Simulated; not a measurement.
**Geometry relaxation, with input and output: LaBi (part 1 of 3)**

System: LaBi (P4/mmm, 2 atoms in the cell).
Method: DFT, PBE, plane waves, PAW, no spin polarisation.

The structure was built on a prototype by a generator; it need not be a known phase. Figures and captions count atoms from 1; the log counts them from 0 in places.

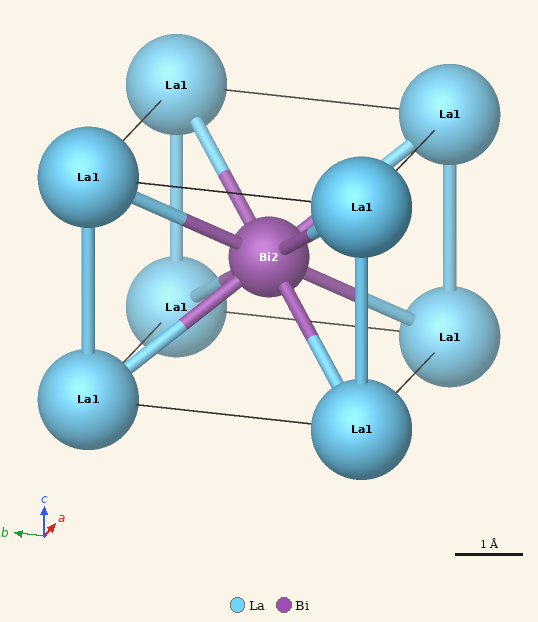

The starting structure (ball-and-stick view of the cell of the calculation, seen at an oblique angle; atoms are numbered from 1 in the order of the input).

Input file
```yaml
crystal:
  lattice:
    - [4.2973881584, 0.0, 0.0]
    - [0.0, 4.2973881584, 0.0]
    - [0.0, 0.0, 3.53598835]
  atoms:
    - { symbol: La, position: [0.0, 0.0, 0.0] }
    - { symbol: Bi, position: [0.5, 0.5, 0.5] }
basis:
  ecutwfc: 240.0
kpoints:
  mp_grid: { grid: [10, 10, 12] }
hamiltonian:
  xc: pbe
scf:
  occupations: { method: fermi_dirac, width: 0.15 }
output:
  forces: true
  stress: true
  eigenvalues: true
relax:
  adjacent_minimum: "off"
  f_tol: 0.001
  max_steps: 60
  cell: { stress_tol: 0.01 }
```

Run on 1 thread of AMD EPYC (Zen 3), 189 GiB of memory available, shared host.

Command:
```bash
dft run input.yaml --threads 1 --pin off --max-ram 2560MiB --backend cpu --events-out ev --progress --plain --runs-dir out
```

What the program printed
```
Warning: basis.ecutwfc = 240 eV is below the records' recommended 420 eV, and the density's cutoff is lower with it unless basis.ecutrho_ratio is high enough to keep the records' density cutoff: compare with a run at a higher cutoff
Engine: dft, x86_64-unknown-linux-gnu
Pseudopotentials: kind: paw
Pseudopotential: La, paw, valence charge 11, recommended cutoff 420 eV (normal), La.paw
Pseudopotential: Bi, paw, valence charge 15, recommended cutoff 420 eV (normal), Bi.paw
Functional definition: PBE
  parameter kappa = 0.804
  parameter beta = 0.06672455060314922
  exchange = pbe_x(kappa = kappa, mu = beta*pi^2/3)
  correlation = pbe_c(beta = beta)
Crystal: 2 atoms, lattice volume = 65.301 Å³
Basis set: ecut = 240 eV, 553 PW (Γ), exchange–correlation on 48×48×36 points (8 copies of the dense FFT grid, shifted against one another)
Bands: 17, of which v1, the nominal top of the filled ones, is band 13 counted from 1 (12 counted from 0)
Symmetry: 16 space group operations
Space group: P4/mmm (ITA 123), of the structure as read, at distance tolerance 4.0e-5 Å
k-points: 147 of 1200
Non-local potential: La, projectors of the file, l = 0: 3, l = 1: 2, l = 2: 2, l = 3: 3
Non-local potential: Bi, projectors of the file, l = 0: 2, l = 1: 2, l = 2: 2, l = 3: 2
PAW form: soft (Blöchl's): semilocal exchange-correlation on the pseudo side does not see the compensation charge
PAW one-centre angular grid: La, 590 points (default); XC on 64 Gauss nodes
PAW one-centre angular grid: Bi, 590 points (default); XC on 64 Gauss nodes
Initial density: superposition of atomic densities (neutral atoms: chi_scale 0, normalization atom), corrected by the library's trained network
Initial wavefunctions: pseudopotential atomic-orbital guess
Functional: x = pbe(κ = 0.804, μ = 0.2195149727645171), c = pbe(β = 0.06672455060314922)
SCF iter   1: F=—  HF=-18646.430437 eV  |F-HF|=—  |Δ(HF+E_count)|=         —  Δρ=1.49e-2  dr2=6.17e-2  ethr=1.77e-3  ⟨swp⟩=4.0  Hψ=10200  notcnv=0
preconditioner: auto → Kerker (q_TF=auto, 2.340 Å⁻¹)  [metal: Δε(μ)=0.086 eV  Ē_g=16.249 eV  σ=0.150 eV  W_gap=0.14  n_scr=18 (ndim 8)  ℏωp=22.5 eV  f_vac=0.000  D(μ)=1.11/eV (n_scr^D=4)]
SCF iter   2: F=—  HF=-18646.414969 eV  |F-HF|=—  |Δ(HF+E_count)|=   1.55e-2  Δρ=7.11e-3  dr2=1.32e-2  ethr=2.37e-4  ⟨swp⟩=2.0  Hψ=5017  notcnv=0
SCF iter   3: F=—  HF=-18646.414033 eV  |F-HF|=—  |Δ(HF+E_count)|=   9.36e-4  Δρ=1.18e-3  dr2=5.30e-4  ethr=5.08e-5  ⟨swp⟩=2.0  Hψ=4253  notcnv=0
SCF iter   4: F=—  HF=-18646.414403 eV  |F-HF|=—  |Δ(HF+E_count)|=   3.70e-4  Δρ=2.74e-4  dr2=5.09e-5  ethr=2.04e-6  ⟨swp⟩=2.3  Hψ=4193  notcnv=0
SCF iter   5: F=—  HF=-18646.414347 eV  |F-HF|=—  |Δ(HF+E_count)|=   5.61e-5  Δρ=5.93e-5  dr2=3.21e-6  ethr=1.96e-7  ⟨swp⟩=2.4  Hψ=3800  notcnv=0
SCF iter   6: F=—  HF=-18646.414348 eV  |F-HF|=—  |Δ(HF+E_count)|=   1.94e-7  Δρ=1.61e-5  dr2=2.15e-7  ethr=1.23e-8  ⟨swp⟩=2.0  Hψ=3223  notcnv=0
SCF iter   7: F=-18646.414348 eV  HF=-18646.414348 eV  |F-HF|=9.39e-9  |Δ(HF+E_count)|=   4.24e-8  Δρ=4.42e-6  dr2=1.71e-8  ethr=3.85e-10  ⟨swp⟩=5.2  Hψ=10793  notcnv=0
SCF 1 converged in 7 iterations: F = -18646.414348 eV  dr2 = 1.71e-8
  greatest PAW one-centre occupation: 1.002 electrons in one spin orbital (limit 2), on the Bi atom at site 1 (counted from 0), in its partial waves of l = 2
relax step   1: F+E_penalty+E_count = -18646.41434756 eV  Δ(F+E_penalty+E_count) = +0.000e0 eV  max|allowed force component| = 4.408e-29 eV/Å  Δτ_max = 0.0000 Å  P = +0.058 GPa  Ω = 65.301 Å³  (7 SCF iters, dr2 threshold 1.00e-7 eV, accepted)
Crystal: 2 atoms, lattice volume = 65.388 Å³
Initial density: handed on by an earlier stage of this run
Initial wavefunctions: those handed on with the density
iter 1 solved again at ethr=1.47e-6 eV; its pass at ethr=3.10e-3 eV (dr2=3.82e-4 eV) is discarded
SCF iter   1: F=—  HF=-18646.396811 eV  |F-HF|=—  |Δ(HF+E_count)|=         —  Δρ=4.56e-4  dr2=3.48e-4  ethr=1.47e-6  ⟨swp⟩=2.1  Hψ=17574  notcnv=0
preconditioner: auto → Kerker (q_TF=auto, 2.340 Å⁻¹)  [metal: Δε(μ)=0.092 eV  Ē_g=5.453 eV  σ=0.150 eV  W_gap=0.15  n_scr=18 (ndim 8)  ℏωp=13.0 eV  f_vac=0.000  D(μ)=1.14/eV (n_scr^D=6)]
SCF iter   2: F=—  HF=-18646.396754 eV  |F-HF|=—  |Δ(HF+E_count)|=   5.77e-5  Δρ=2.61e-4  dr2=1.08e-4  ethr=1.34e-6  ⟨swp⟩=1.4  Hψ=2571  notcnv=0
SCF iter   3: F=—  HF=-18646.396662 eV  |F-HF|=—  |Δ(HF+E_count)|=   9.18e-5  Δρ=4.77e-5  dr2=3.76e-6  ethr=4.15e-7  ⟨swp⟩=2.0  Hψ=4004  notcnv=0
SCF iter   4: F=-18646.396661 eV  HF=-18646.396661 eV  |F-HF|=1.37e-8  |Δ(HF+E_count)|=   9.02e-7  Δρ=1.50e-5  dr2=1.73e-7  ethr=7.69e-10  ⟨swp⟩=4.4  Hψ=12366  notcnv=0
SCF 2 converged in 4 iterations: F = -18646.396661 eV  dr2 = 1.73e-7
relax step   2: F+E_penalty+E_count = -18646.39666090 eV  Δ(F+E_penalty+E_count) = +1.769e-2 eV  max|allowed force component| = 1.019e-28 eV/Å  Δτ_max = 0.0000 Å  P = -0.251 GPa  Ω = 65.388 Å³  energy of the carried Pulay correction = -1.732e-2 eV  (4 SCF iters, dr2 threshold 2.00e-7 eV, rejected (line search))
[... from here on the SCF iterations and repeated set-up lines of each step are left out, up to the last step ...]
SCF 3 converged in 8 iterations: F = -18646.413454 eV  dr2 = 7.31e-13
relax step   3: F+E_penalty+E_count = -18646.41345380 eV  Δ(F+E_penalty+E_count) = +8.938e-4 eV  max|allowed force component| = 4.447e-29 eV/Å  Δτ_max = 0.0000 Å  P = +0.040 GPa  Ω = 65.306 Å³  energy of the carried Pulay correction = -9.507e-4 eV  (8 SCF iters, accepted)
SCF 4 converged in 3 iterations: F = -18646.408372 eV  dr2 = 2.26e-9
relax step   4: F+E_penalty+E_count = -18646.40837207 eV  Δ(F+E_penalty+E_count) = +5.082e-3 eV  max|allowed force component| = 3.984e-29 eV/Å  Δτ_max = 0.0000 Å  P = -0.048 GPa  Ω = 65.331 Å³  energy of the carried Pulay correction = -6.032e-3 eV  (3 SCF iters, dr2 threshold 5.36e-9 eV, rejected (line search))
SCF 5 converged in 7 iterations: F = -18646.411218 eV  dr2 = 5.26e-14
relax step   5: F+E_penalty+E_count = -18646.41121768 eV  Δ(F+E_penalty+E_count) = +2.236e-3 eV  max|allowed force component| = 4.457e-29 eV/Å  Δτ_max = 0.0000 Å  P = +0.001 GPa  Ω = 65.317 Å³  energy of the carried Pulay correction = -3.188e-3 eV  (7 SCF iters, accepted)
SCF 6 converged in 6 iterations: F = -18646.411313 eV  dr2 = 2.68e-13
relax step   6: F+E_penalty+E_count = -18646.41131262 eV  Δ(F+E_penalty+E_count) = -9.494e-5 eV  max|allowed force component| = 4.447e-29 eV/Å  Δτ_max = 0.0000 Å  P = +0.055 GPa  Ω = 65.317 Å³  stress off target by 2.34e-1 GPa  SCF on the basis re-selected at this cell (its energy is not comparable with the rows above)  (6 SCF iters)
SCF 7 converged in 4 iterations: F = -18646.408242 eV  dr2 = 9.42e-9
relax step   7: F+E_penalty+E_count = -18646.40824186 eV  Δ(F+E_penalty+E_count) = +3.071e-3 eV  max|allowed force component| = 1.771e-28 eV/Å  Δτ_max = 0.0000 Å  P = +0.026 GPa  Ω = 65.333 Å³  energy of the carried Pulay correction = -3.110e-3 eV  (4 SCF iters, dr2 threshold 1.37e-7 eV, accepted)
SCF 8 converged in 3 iterations: F = -18646.406610 eV  dr2 = 1.55e-9
relax step   8: F+E_penalty+E_count = -18646.40660975 eV  Δ(F+E_penalty+E_count) = +1.632e-3 eV  max|allowed force component| = 1.018e-28 eV/Å  Δτ_max = 0.0000 Å  P = +0.011 GPa  Ω = 65.341 Å³  energy of the carried Pulay correction = -4.743e-3 eV  (3 SCF iters, dr2 threshold 1.80e-9 eV, accepted)
SCF 9 converged in 4 iterations: F = -18646.405382 eV  dr2 = 1.47e-10
relax step   9: F+E_penalty+E_count = -18646.40538215 eV  Δ(F+E_penalty+E_count) = +1.228e-3 eV  max|allowed force component| = 5.137e-29 eV/Å  Δτ_max = 0.0000 Å  P = -0.000 GPa  Ω = 65.347 Å³  energy of the carried Pulay correction = -5.970e-3 eV  (4 SCF iters, dr2 threshold 4.05e-10 eV, accepted)
SCF 10 converged in 7 iterations: F = -18646.412777 eV  dr2 = 1.07e-13
relax step  10: F+E_penalty+E_count = -18646.41277706 eV  Δ(F+E_penalty+E_count) = -7.395e-3 eV  max|allowed force component| = 5.776e-29 eV/Å  Δτ_max = 0.0000 Å  P = +0.036 GPa  Ω = 65.347 Å³  stress off target by 1.82e-1 GPa  SCF on the basis re-selected at this cell (its energy is not comparable with the rows above)  (7 SCF iters)
SCF 11 converged in 3 iterations: F = -18646.409097 eV  dr2 = 8.06e-8
relax step  11: F+E_penalty+E_count = -18646.40909730 eV  Δ(F+E_penalty+E_count) = +3.680e-3 eV  max|allowed force component| = 1.814e-29 eV/Å  Δτ_max = 0.0000 Å  P = +0.009 GPa  Ω = 65.365 Å³  energy of the carried Pulay correction = -3.706e-3 eV  (3 SCF iters, dr2 threshold 8.33e-8 eV, accepted)
SCF 12 converged in 4 iterations: F = -18646.408264 eV  dr2 = 8.27e-10
relax step  12: F+E_penalty+E_count = -18646.40826403 eV  Δ(F+E_penalty+E_count) = +8.333e-4 eV  max|allowed force component| = 6.311e-30 eV/Å  Δτ_max = 0.0000 Å  P = +0.002 GPa  Ω = 65.370 Å³  energy of the carried Pulay correction = -4.539e-3 eV  (4 SCF iters, dr2 threshold 9.20e-10 eV, accepted)
SCF 13 converged in 7 iterations: F = -18646.414767 eV  dr2 = 7.28e-14
relax step  13: F+E_penalty+E_count = -18646.41476670 eV  Δ(F+E_penalty+E_count) = -6.503e-3 eV  max|allowed force component| = 1.883e-29 eV/Å  Δτ_max = 0.0000 Å  P = +0.017 GPa  Ω = 65.370 Å³  stress off target by 1.33e-1 GPa  SCF on the basis re-selected at this cell (its energy is not comparable with the rows above)  (7 SCF iters)
SCF 14 converged in 4 iterations: F = -18646.412118 eV  dr2 = 4.54e-9
relax step  14: F+E_penalty+E_count = -18646.41211794 eV  Δ(F+E_penalty+E_count) = +2.649e-3 eV  max|allowed force component| = 5.049e-29 eV/Å  Δτ_max = 0.0000 Å  P = -0.002 GPa  Ω = 65.383 Å³  energy of the carried Pulay correction = -2.664e-3 eV  (4 SCF iters, dr2 threshold 4.40e-8 eV, accepted)
SCF 15 converged in 6 iterations: F = -18646.415434 eV  dr2 = 4.83e-13
relax step  15: F+E_penalty+E_count = -18646.41543409 eV  Δ(F+E_penalty+E_count) = -3.316e-3 eV  max|allowed force component| = 5.128e-29 eV/Å  Δτ_max = 0.0000 Å  P = +0.010 GPa  Ω = 65.383 Å³  stress off target by 1.09e-1 GPa  SCF on the basis re-selected at this cell (its energy is not comparable with the rows above)  (6 SCF iters)
SCF 16 converged in 4 iterations: F = -18646.413982 eV  dr2 = 3.50e-9
relax step  16: F+E_penalty+E_count = -18646.41398174 eV  Δ(F+E_penalty+E_count) = +1.452e-3 eV  max|allowed force component| = 1.775e-29 eV/Å  Δτ_max = 0.0000 Å  P = -0.001 GPa  Ω = 65.390 Å³  energy of the carried Pulay correction = -1.463e-3 eV  (4 SCF iters, dr2 threshold 2.98e-8 eV, accepted)
SCF 17 converged in 6 iterations: F = -18646.414462 eV  dr2 = 6.77e-14
relax step  17: F+E_penalty+E_count = -18646.41446191 eV  Δ(F+E_penalty+E_count) = -4.802e-4 eV  max|allowed force component| = 6.114e-30 eV/Å  Δτ_max = 0.0000 Å  P = +0.007 GPa  Ω = 65.390 Å³  stress off target by 8.65e-2 GPa  SCF on the basis re-selected at this cell (its energy is not comparable with the rows above)  (6 SCF iters)
SCF 18 converged in 3 iterations: F = -18646.413421 eV  dr2 = 1.32e-8
relax step  18: F+E_penalty+E_count = -18646.41342091 eV  Δ(F+E_penalty+E_count) = +1.041e-3 eV  max|allowed force component| = 3.195e-29 eV/Å  Δτ_max = 0.0000 Å  P = -0.000 GPa  Ω = 65.396 Å³  energy of the carried Pulay correction = -1.048e-3 eV  (3 SCF iters, dr2 threshold 1.87e-8 eV, accepted)
SCF 19 converged in 6 iterations: F = -18646.414831 eV  dr2 = 3.37e-13
relax step  19: F+E_penalty+E_count = -18646.41483085 eV  Δ(F+E_penalty+E_count) = -1.410e-3 eV  max|allowed force component| = 1.933e-29 eV/Å  Δτ_max = 0.0000 Å  P = +0.001 GPa  Ω = 65.396 Å³  stress off target by 6.05e-2 GPa  SCF on the basis re-selected at this cell (its energy is not comparable with the rows above)  (6 SCF iters)
SCF 20 converged in 3 iterations: F = -18646.414974 eV  dr2 = 4.03e-9
relax step  20: F+E_penalty+E_count = -18646.41497395 eV  Δ(F+E_penalty+E_count) = -1.431e-4 eV  max|allowed force component| = 0.000e0 eV/Å  Δτ_max = 0.0000 Å  P = +0.002 GPa  Ω = 65.395 Å³  energy of the carried Pulay correction = +1.393e-4 eV  (3 SCF iters, dr2 threshold 9.16e-9 eV, accepted)
SCF 21 converged in 7 iterations: F = -18646.415090 eV  dr2 = 2.53e-13
relax step  21: F+E_penalty+E_count = -18646.41508957 eV  Δ(F+E_penalty+E_count) = -1.156e-4 eV  max|allowed force component| = 2.367e-30 eV/Å  Δτ_max = 0.0000 Å  P = +0.002 GPa  Ω = 65.395 Å³  stress off target by 5.58e-2 GPa  SCF on the basis re-selected at this cell (its energy is not comparable with the rows above)  (7 SCF iters)
SCF 22 converged in 3 iterations: F = -18646.414643 eV  dr2 = 3.88e-9
relax step  22: F+E_penalty+E_count = -18646.41464293 eV  Δ(F+E_penalty+E_count) = +4.466e-4 eV  max|allowed force component| = 6.311e-30 eV/Å  Δτ_max = 0.0000 Å  P = -0.001 GPa  Ω = 65.398 Å³  energy of the carried Pulay correction = -4.498e-4 eV  (3 SCF iters, dr2 threshold 7.80e-9 eV, accepted)
SCF 23 converged in 6 iterations: F = -18646.414004 eV  dr2 = 3.48e-13
relax step  23: F+E_penalty+E_count = -18646.41400396 eV  Δ(F+E_penalty+E_count) = +6.390e-4 eV  max|allowed force component| = 0.000e0 eV/Å  Δτ_max = 0.0000 Å  P = +0.005 GPa  Ω = 65.398 Å³  stress off target by 4.66e-2 GPa  SCF on the basis re-selected at this cell (its energy is not comparable with the rows above)  (6 SCF iters)
SCF 24 converged in 3 iterations: F = -18646.413324 eV  dr2 = 2.87e-9
relax step  24: F+E_penalty+E_count = -18646.41332443 eV  Δ(F+E_penalty+E_count) = +6.795e-4 eV  max|allowed force component| = 1.523e-28 eV/Å  Δτ_max = 0.0000 Å  P = -0.007 GPa  Ω = 65.401 Å³  energy of the carried Pulay correction = -6.814e-4 eV  (3 SCF iters, dr2 threshold 5.43e-9 eV, accepted)
SCF 25 converged in 6 iterations: F = -18646.414923 eV  dr2 = 4.01e-13
relax step  25: F+E_penalty+E_count = -18646.41492258 eV  Δ(F+E_penalty+E_count) = -1.598e-3 eV  max|allowed force component| = 1.523e-28 eV/Å  Δτ_max = 0.0000 Å  P = -0.001 GPa  Ω = 65.401 Å³  stress off target by 3.47e-2 GPa  SCF on the basis re-selected at this cell (its energy is not comparable with the rows above)  (6 SCF iters)
SCF 26 converged in 3 iterations: F = -18646.415475 eV  dr2 = 2.46e-9
relax step  26: F+E_penalty+E_count = -18646.41547469 eV  Δ(F+E_penalty+E_count) = -5.521e-4 eV  max|allowed force component| = 3.471e-29 eV/Å  Δτ_max = 0.0000 Å  P = +0.007 GPa  Ω = 65.398 Å³  energy of the carried Pulay correction = +5.508e-4 eV  (3 SCF iters, dr2 threshold 3.00e-9 eV, accepted)
SCF 27 converged in 6 iterations: F = -18646.412503 eV  dr2 = 4.93e-13
```

Run time: the PBE cell relaxation behind this (2 atoms in its input) needed 9.7 min of wall time on one thread of AMD EPYC (Zen 3). The machine was shared, and the program was a development build.
